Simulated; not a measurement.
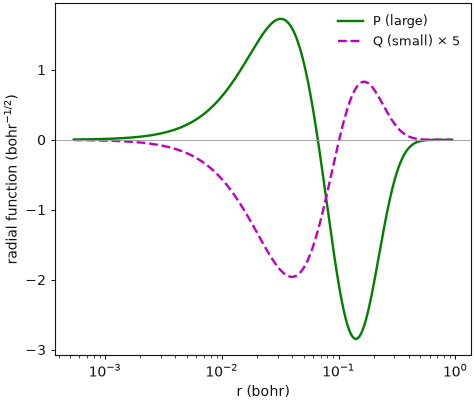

Np⁶⁴⁺ (Z = 93, 29 electrons) in the configuration [Ar] 3d10 4s1. The calculation used the in-house radial solver at this level: Dirac Kohn-Sham, PBE, spin-unpolarised, spherical densities, finite nucleus.

The plot shows the large and small radial components of one occupied spinor.

Which spinor (n, l, j) is it?

Answer. It is 3p3/2. The spinor has κ = −2: the large component has l = 1 and 1 radial node (r = 0.0663 bohr), the small one has l = 2. The small component carries 0.97 % of the norm; ⟨r⟩ = 0.150 bohr and the eigenvalue is −8128 eV. The nodes of P give n − l − 1 and its extent picks the shell; Q has as many nodes as P for κ < 0 and one more for κ > 0.

Timing: the run behind this needed 0.11 s on one thread (processor not recorded).
